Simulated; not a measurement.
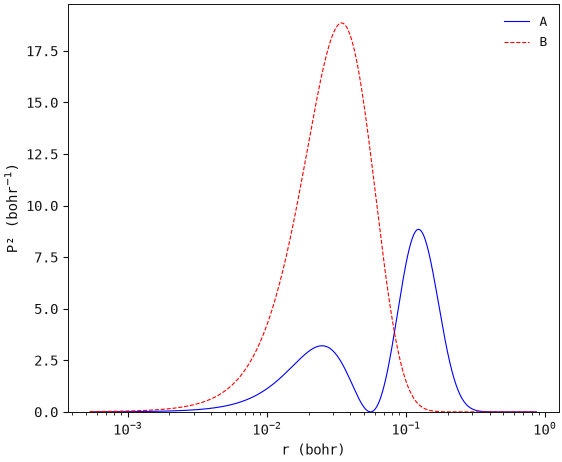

System: the Np⁶⁵⁺ ion, configuration [Ar] 3d10. All numbers are computed, not measured: Dirac Kohn-Sham, PBE, spin-unpolarised, spherical densities, finite nucleus (the in-house radial solver).

The plot shows the radial probability densities P² (large components) of 2p1/2 and 3p1/2.

> Which curve belongs to which orbital?

A is 3p1/2; B is 2p1/2. 2p1/2: outer maximum at 0.0339 bohr, ⟨r⟩ = 0.0448 bohr, 0 nodes, eigenvalue −25.67 keV; 3p1/2: outer maximum at 0.123 bohr, ⟨r⟩ = 0.133 bohr, 1 node, eigenvalue −9218 eV.

The run behind this took 0.07 s of wall time on one thread of AMD EPYC 7R43. The host was shared with other jobs, which can slow a run.
